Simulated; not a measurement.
# GaSe (GaSe-type monolayer): converging the G0W0 gap, part 2 of 2

Aim: see how the G0W0 gap of GaSe (GaSe-type monolayer) on PBE moves with empty bands and screening cutoff, and what each rung costs.

G0W0 on PBE, plane waves, PAW. Known limits of the many-body steps: not at the basis limit; coarse mesh for a sheet; no spin-orbit coupling.

So far. Step 5 (1991 empty bands, screening to 165 eV): Against the run with 6×6×1 mesh, 1084 empty bands, screening to 110 eV, the gap moves by −0.03 eV.

**6. Changing the k mesh: 3×3×1 mesh, 503 empty bands, screening to 66 eV**

Only the mesh changes. It samples the long-range screening, which converges on its own terms. Bands and cutoff differ from the step before, so it is read against an earlier run that matches them.

Contents of input.yaml:

```yaml
crystal:
  lattice:
    - [3.8168490762, 0.0, 0.0]
    - [-1.9084245381, 3.3054882624, 0.0]
    - [0.0, 0.0, 32.8]
  atoms:
    - { symbol: Ga, position: [0.3333333333, 0.6666666667, 0.5376278316] }
    - { symbol: Ga, position: [0.3333333333, 0.6666666667, 0.4623721684] }
    - { symbol: Se, position: [0.6666666667, 0.3333333333, 0.5733198863] }
    - { symbol: Se, position: [0.6666666667, 0.3333333333, 0.4266801137] }
  periodic: [true, true, false]
kpoints:
  mp_grid: { grid: [3, 3, 1] }
hamiltonian:
  xc: pbe
scf:
  occupations: { method: fixed }
gw:
  n_empty_bands: 503
  ecut_chi: 66.0
  qp_bands: [v2, c2]
  qp_kpoints: band_edges
  screening: { model: contour_deformation }
```

On the command line:

```console
$ dft run input.yaml --threads 3 --pin off --max-ram 92160MiB --backend cuda --events-out ev --progress --plain --runs-dir out --devices 1 --max-vram 13GiB
```

Numbers of over 12 decimals in the logs are rounded to 6 here.

The program printed:

```text
GPUs: using 1 of 1 available (devices: 1).
[...]
GPU FFT provider: cuFFT
GPU libraries: cuBLAS 13.8.2, cuFFT 12.4.0, cuSOLVER 12.3.4
Crystal: 4 atoms, lattice volume = 413.823 Å³
Basis set: ecut = 420 eV, 8089 PW (Γ)
Bands: 35, of which v1, the nominal top of the filled ones, is band 29 counted from 1 (28 counted from 0)
Symmetry: 12 space group operations
[...]
k-points: 3 of 9 (time reversal used)
[...]
0    30     -3.9294    -9.9200    -3.4781   -13.8813  0.7542    -3.4406    -3.4461  root
     0    31     -2.9312    -8.3931    -4.0499   -12.9708  0.7480    -2.3933    -2.4035  root
     1    28     -7.1248   -17.9230     2.3855   -15.0103  0.7194    -7.6615    -7.6519  root
     1    29     -6.2746   -15.8620     1.6232   -13.8165  0.7358    -6.7016    -6.6969  root
     1    30     -3.2856    -7.2330    -3.6256   -11.1142  0.7575    -3.0284    -3.0300  root
     1    31     -3.1334    -9.7759    -3.5908   -13.8789  0.7486    -2.6144    -2.6213  root
[key lines of the parts left out:]
SCF converged after 7 iterations
Free energy (F): -18506.136591 eV
Fermi energy:    -5.821196 eV
```

Run time: 15 s. Hardware: 1 × NVIDIA H100 80GB HBM3 (shared by 6 runs) with 3 threads of AMD EPYC 7R13 (Zen 3), shared host; peak memory 1.6 GiB; 13 s of CPU time.

Numbers from this step:

| Property | Result |
| --- | --- |
| bands summed | 532 |
| plane waves in the screening matrix | 541 |
| G0W0 gap on the mesh | 2.702 eV |
| k of the valence top | 0, 0, 0 |
| k of the conduction bottom | 0, 0, 0 |
| starting gap on the mesh | 1.892 eV |
| least direct G0W0 gap on the computed points | 2.702 eV |

Against the run with 6×6×1 mesh, 503 empty bands, screening to 66 eV, the gap moves by −0.52 eV, while the start moved by +0.08 eV. A band edge is found at another k point on this mesh.

**7. Changing the k mesh: 9×9×1 mesh, 503 empty bands, screening to 66 eV**

Edit input.yaml of step 6 so:

```diff
@@ -12,3 +12,3 @@
 kpoints:
-  mp_grid: { grid: [3, 3, 1] }
+  mp_grid: { grid: [9, 9, 1] }
 hamiltonian:
```

The program printed:

```text
GPUs: using 1 of 1 available (devices: 1).
[...]
GPU FFT provider: cuFFT
GPU libraries: cuBLAS 13.8.2, cuFFT 12.4.0, cuSOLVER 12.3.4
Crystal: 4 atoms, lattice volume = 413.823 Å³
Basis set: ecut = 420 eV, 8089 PW (Γ)
Bands: 35, of which v1, the nominal top of the filled ones, is band 29 counted from 1 (28 counted from 0)
Symmetry: 12 space group operations
[...]
k-points: 12 of 81 (time reversal used)
[...]
1    31     -2.4067    -8.8235    -3.5757   -13.1215  0.7736    -1.6737    -1.6844  root
[...]
11    28     -7.3201   -15.4538     1.6190   -13.0613  0.7487    -8.1086    -8.0937  root
    11    29     -7.1825   -17.1378     2.2137   -14.1832  0.7272    -7.9412    -7.9234  root
    11    30     -3.1723    -6.9426    -3.1734   -10.4868  0.7802    -2.7991    -2.8015  root
    11    31     -2.5685   -10.1237    -3.4575   -14.4449  0.7648    -1.6885    -1.7048  root
[key lines of the parts left out:]
SCF converged after 7 iterations
Free energy (F): -18506.569732 eV
Fermi energy:    -5.803703 eV
```

Elapsed: 2.2 min, on 1 × NVIDIA H100 80GB HBM3 (shared by 6 runs) with 3 threads; peak memory 2.7 GiB.

This step gave:

```yaml
bands_summed: 532
plane_waves_in_the_screening_matrix: 541
g0w0_gap_on_the_mesh: 3.271 eV
k_of_the_valence_top: 0, 0.1111, 0
k_of_the_conduction_bottom: 0, 0, 0
starting_gap_on_the_mesh: 1.800 eV
least_direct_g0w0_gap_on_the_computed_points: 3.373 eV
```

Against the run with 3×3×1 mesh, 503 empty bands, screening to 66 eV, the gap moves by +0.57 eV, while the start moved by −0.09 eV. A band edge is found at another k point on this mesh.

**8. The runs together**

Times are wall times on 1 × NVIDIA H100 80GB HBM3 (shared by 6 runs) with 3 threads of AMD EPYC 7R13 (Zen 3), shared host, good to a factor of about two.

| mesh | files | frequency | bands summed | cutoff (eV) | start (eV) | G0W0 (eV) | time | host memory (GiB) |
| --- | --- | --- | --- | --- | --- | --- | --- | --- |
| 6×6×1 | default PAW | contour deformation | 207 | 33 | 1.813 | 3.170 | 21 s | 1.4 |
| 6×6×1 | default PAW | contour deformation | 532 | 66 | 1.813 | 3.218 | 42 s | 2.1 |
| 6×6×1 | default PAW | contour deformation | 1113 | 110 | 1.813 | 3.203 | 56 s | 3.8 |
| 6×6×1 | default PAW | contour deformation | 2020 | 165 | 1.813 | 3.177 | 3.2 min | 7.8 |
| 3×3×1 | default PAW | contour deformation | 532 | 66 | 1.892 | 2.702 | 15 s | 1.6 |
| 9×9×1 | default PAW | contour deformation | 532 | 66 | 1.800 | 3.271 | 2.2 min | 2.7 |

How the two edges are built up, in eV (the quasiparticle level is the starting level plus Σx plus Σc less Vxc):

| run | edge | start | Σx | Σc | Vxc | Z | QP |
| --- | --- | --- | --- | --- | --- | --- | --- |
| 207 bands | valence top | -5.81 | -15.98 | 1.70 | -13.93 | 0.76 | -6.17 |
| 207 bands | conduction bottom | -4.00 | -10.19 | -2.73 | -13.92 | 0.78 | -3.00 |
| 532 bands | valence top | -5.81 | -15.98 | 1.38 | -13.93 | 0.75 | -6.49 |
| 532 bands | conduction bottom | -4.00 | -10.19 | -3.00 | -13.92 | 0.78 | -3.27 |
| 1113 bands | valence top | -5.81 | -15.98 | 1.18 | -13.93 | 0.75 | -6.69 |
| 1113 bands | conduction bottom | -4.00 | -10.19 | -3.22 | -13.92 | 0.78 | -3.49 |
| 2020 bands | valence top | -5.81 | -15.98 | 1.06 | -13.93 | 0.75 | -6.81 |
| 2020 bands | conduction bottom | -4.00 | -10.19 | -3.36 | -13.92 | 0.78 | -3.63 |

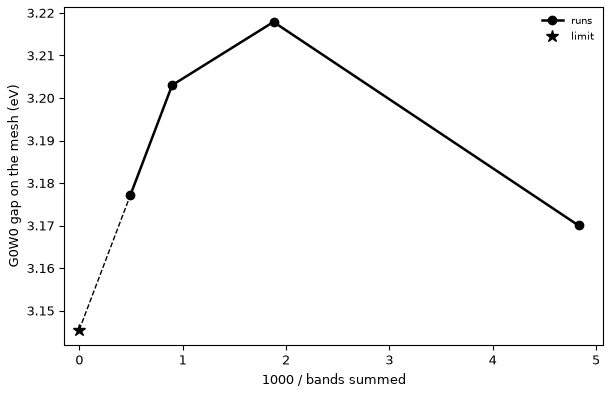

The gap against one over the number of bands; the dashed line carries the two highest rungs to the limit.

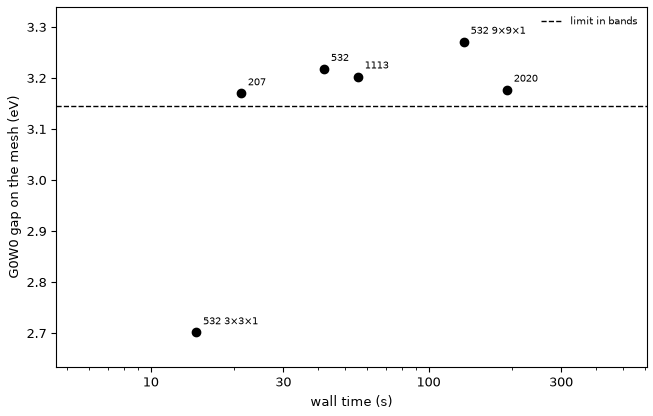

Result against wall time.

**9. What came out**

| Item | Value |
| --- | --- |
| 207 bands, 33 eV | 3.170 eV |
| 532 bands, 66 eV | 3.218 eV |
| 1113 bands, 110 eV | 3.203 eV |
| 2020 bands, 165 eV | 3.177 eV |
| estimated limit in bands and cutoff | 3.15 eV |
| mesh and start | 6×6×1, PBE |

What this shows: A line in one over the bands through the two highest rungs gives 3.15 eV, −0.03 eV from the top rung; the pair below gives 3.19 eV, in fair agreement. The rungs stand 0.02 eV (207 bands), 0.07 eV (532 bands), 0.06 eV (1113 bands) and 0.03 eV (2020 bands) from it. From 207 to 2020 bands the gap moves by +0.01 eV while the time grows 9.1-fold. Σc changes by −0.64 eV at the valence top and −0.63 eV at the conduction bottom, so the levels themselves move more than the gap between them. On the 3×3×1 mesh in place of 6×6×1 the gap differs by −0.52 eV, of which +0.08 eV is already in the start. On the 9×9×1 mesh in place of 6×6×1 the gap differs by +0.05 eV, of which −0.01 eV is already in the start. The mesh in the plane is coarse for a sheet; gap and any exciton binding can still move on denser ones. The many-body steps are scalar-relativistic: spin-orbit coupling is not in them.

[Paths, hosts, dates, memory and timing lines, banners, echoed tables and standing remarks are left out of the program output.]

[Logs are printed without paths, hosts, clocks, repeated set-up lines and the standing remarks that a program may print on its own settings, such as how far it seeks lower states.]

[Runs of the session that timed out or met a known fault of the program may be left out.]

[Cells called generated may have been cut or substituted from an entry of the Crystallography Open Database or the Materials Project.]

[Hosts, paths, dates, database ids (printed as entryN), source tags and the programs' standing remarks are cut or masked in the printed files.]
